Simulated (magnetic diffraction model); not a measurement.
# Neutron lines of KNdTa₂O₇ and the arrangement of its moments

Magnetic parts of calculated neutron powder patterns of KNdTa₂O₇, orthorhombic, space group Amm2 (No. 38), a = 3.899 Å, b = 3.921 Å and c = 22.620 Å (a hypothetical crystal), at 2.41 Å, for three assumed arrangements with the propagation vector (0, 0, 0) and 1.8 μ_B on Nd. Nuclear parts are left out, and so are lines whose whole intensity is under 0.2 % of the strongest nuclear line.

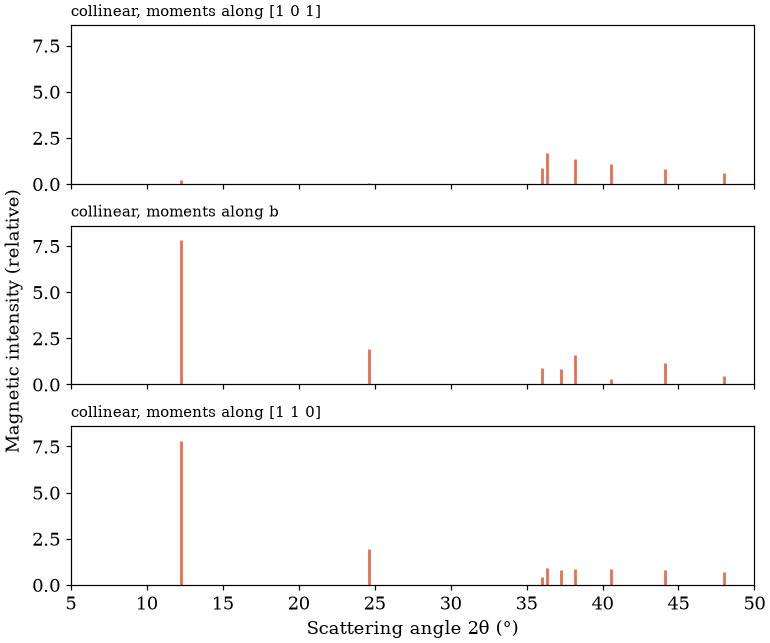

Neutrons see only the part of a moment that stands across the scattering vector. Among the plotted lines 0 0 2 at 12.2° differs most: 7.82 for “collinear, moments along b” and 0.23 for “collinear, moments along [1 0 1]”. The relative strengths of the magnetic lines are therefore a guide to how the moments point.
